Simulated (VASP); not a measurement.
## Electronic structure of Nb (slab) in real space

```
Nb
1.0
     2.86556    0.00000    0.00000
    -0.95519    2.70167    0.00000
     0.00000    0.00000   24.18678
Nb
3
Direct
  0.00000 0.00000 0.40326
  0.50000 0.50000 0.49807
  0.00000 0.00000 0.59276
```

Level of theory: Kohn-Sham DFT of a periodic cell, PBE, VASP PAW PBE potentials, recommended in VASP.

In a PAW calculation such maps are meaningful between the atoms, not at the nuclei.

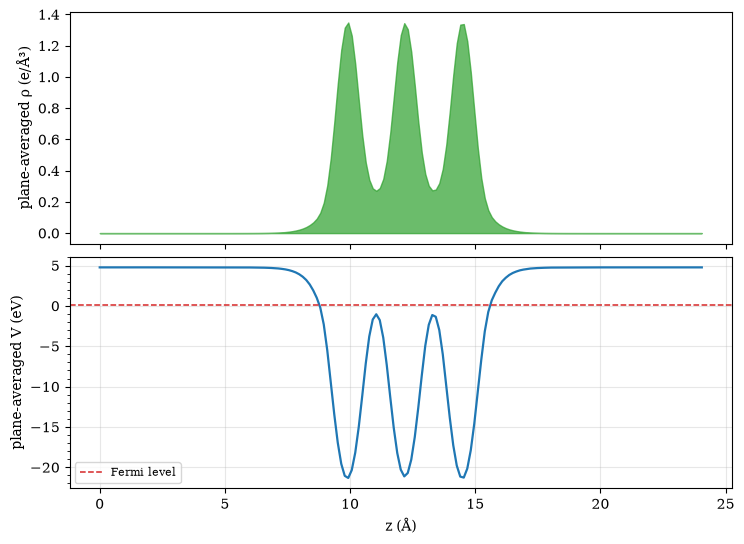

Figure 1. Plane average of the electrostatic potential energy of an electron and of the valence pseudo-density across the slab.

### How far above the Fermi level of the calculation is the vacuum level?

4.6 eV.

### What are the slab's thickness and the vacuum gap?

The outermost nuclei are 4.6 Å apart, in 3 atomic planes; the vacuum between periodic images is 19.6 Å wide.

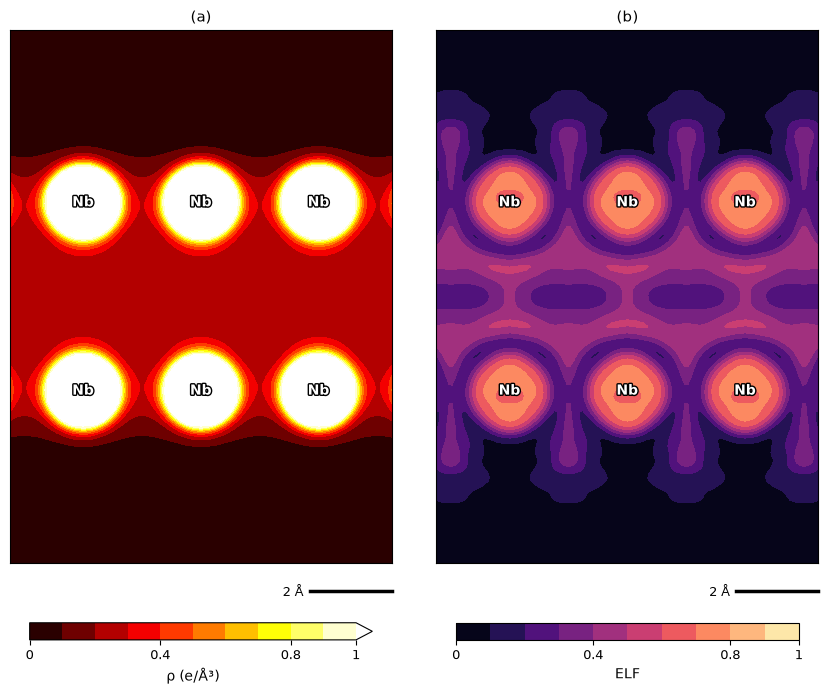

Figure 2. (a) valence charge density (pseudo); (b) ELF on the (010) plane of the calculation cell, a cut from vacuum to vacuum.

### Describe what can be read from this map.

The section cuts through Nb sites.
Nb–Nb (2.87 Å): ρ is about 0.29 e/Å³ halfway; the ELF is about 0.30 at the midpoint; no localised pair shows between them.
The density dies away to nearly zero in the vacuum.
The features right at Nb lie inside the PAW spheres, where the map follows smoothed inner orbitals and isn't to be read closely.

Cost: the VASP run behind this took 60 s on one MPI rank of AMD EPYC 9R14 (Zen 4). Command: `mpirun -np 1 vasp_std > vasp.out`. The host was shared, so the time is rough.
